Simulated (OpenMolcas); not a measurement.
# BMK/6-311G(d,p) (Cholesky decomposition) run of H2SO2 (SMILES O=[SH2]=O)

What is the electrostatic solvation energy at fixed shape (PCM, benzene) of H2SO2 at BMK/6-311G** (Cholesky decomposition)? 

The results are computed with OpenMolcas 26.06.

5 further runs of the same task are left out: 5 set aside as unsound or not needed.

### Step 1. The structure to begin with

H2SO2 has 5 atoms, charge 0, and is taken as a singlet. As SMILES, `O=[SH2]=O`. The coordinates come from a GFN2-xTB relaxation.

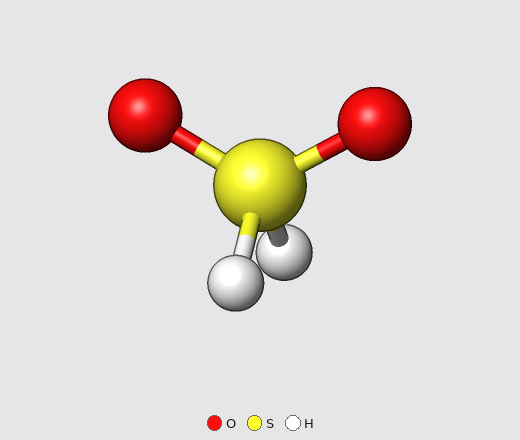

The structure, seen from a chosen angle (oxygen red, sulfur yellow, hydrogen white).

### Step 2. The energy at BMK/6-311G(d,p) (Cholesky decomposition)

calc.inp reads:

```
* H2O2S Kohn-Sham DFT

&GATEWAY
  Coord
  5
  bohr
  O     -1.86400695     0.52122426     1.97183472
  S      0.02537902    -0.02672073     0.13282885
  O      2.39887503    -1.08901137     0.83291569
  H     -1.05563881    -1.59147065    -1.70326685
  H      0.49539170     2.18597849    -1.23431241
  Basis = 6-311G**
  Group = NoSym

&SEWARD
  Low

&SCF
  KSDFT = 2
  1.0 HYB_MGGA_X_BMK
  1.0 GGA_C_BMK
  PrOrbitals = 1 1
```

The run is started by

```sh
export MOLCAS_MEM=1860
pymolcas calc.inp > calc.log
```

Standard output:

```text
--- Start Module: gateway ---
[...]
--- Stop Module: gateway /rc=_RC_ALL_IS_WELL_ ---
--- Start Module: seward ---
[...]
      Basis functions           75
[...]
--- Stop Module: seward /rc=_RC_ALL_IS_WELL_ ---
[...]
--- Start Module: scf ---
[...]
       Convergence after  12 Iterations
[...]
::    Total KS-DFT energy                            -549.6063982969
[...]
      Total spin, S                                     0.0000000000
[...]
      Total electronic charge=   34.000000
      Total            charge=   -0.000000
[...]
      Dipole Moment (debye):
      Origin of the operator (angstrom)=    0.0706   -0.0749    0.3701
                   X= -6.9410E-01               Y=  7.3787E-01               Z= -3.6410E+00           Total=  3.7793E+00
      Quadrupole Moment (debye*angstrom):
[...]
--- Stop Module: scf /rc=_RC_ALL_IS_WELL_ ---
[...]
```

Wall time 6.3 s (1 thread of Arm Neoverse V1, shared host); peak memory 0.22 GiB.

### Step 3. The energy at BMK/6-311G(d,p) (Cholesky decomposition, PCM benzene)

calc.input reads:

```
&GATEWAY
COORD
5
bohr
O     -1.86400695     0.52122426     1.97183472
S      0.02537902    -0.02672073     0.13282885
O      2.39887503    -1.08901137     0.83291569
H     -1.05563881    -1.59147065    -1.70326685
H      0.49539170     2.18597849    -1.23431241
BASIS
6-311G**
GROUP
NoSym
RF-INPUT
PCM-Model
Solvent=benzene
End of RF-Input
&SEWARD
LOW
&SCF
KSDFT
2
1.0 HYB_MGGA_X_BMK
1.0 GGA_C_BMK
PRORBITALS
1 1
```

The run is started by

```sh
export MOLCAS_MEM=1860
pymolcas calc.input > calc.log
```

Standard output:

```text
--- Start Module: gateway ---
[...]
--- Stop Module: gateway /rc=_RC_ALL_IS_WELL_ ---
--- Start Module: seward ---
[...]
      Basis functions           75
[...]
--- Stop Module: seward /rc=_RC_ALL_IS_WELL_ ---
[...]
--- Start Module: scf ---
[...]
       Convergence after  12 Iterations
[...]
::    Total KS-DFT energy                            -549.6122073789
[...]
      Total spin, S                                     0.0000000000
[...]
      Total electronic charge=   34.000000
      Total            charge=   -0.000000
[...]
      Dipole Moment (debye):
      Origin of the operator (angstrom)=    0.0706   -0.0749    0.3701
                   X= -7.5550E-01               Y=  8.0301E-01               Z= -3.9629E+00           Total=  4.1134E+00
      Quadrupole Moment (debye*angstrom):
[...]
--- Stop Module: scf /rc=_RC_ALL_IS_WELL_ ---
[...]
```

It took 8.4 s on 1 thread of Arm Neoverse V1, shared host; peak memory 0.22 GiB.

### Step 4. Results

At BMK/6-311G** (Cholesky decomposition):

| quantity | value |
| --- | --- |
| gas phase: total energy | -549.60640 Eh |
| gas phase: dipole moment | 3.78 D |
| gas phase: HOMO energy | -10.10 eV |
| gas phase: LUMO energy | 0.50 eV |
| gas phase: HOMO–LUMO gap | 10.60 eV |
| PCM, benzene: total energy | -549.61221 Eh |
| PCM, benzene: dipole moment | 4.11 D |
| PCM, benzene: HOMO energy | -10.04 eV |
| PCM, benzene: LUMO energy | 0.79 eV |
| PCM, benzene: HOMO–LUMO gap | 10.83 eV |
| energy change from gas to solvent at fixed shape | -0.158 eV |

In words: The solvent model (PCM, benzene) lowers the energy by 0.16 eV (−15.3 kJ/mol) at the same shape. It holds the electrostatic part alone, without cavity or dispersion terms. Mulliken charges (gas phase) run from -0.51 on O1 to +1.02 on S2.
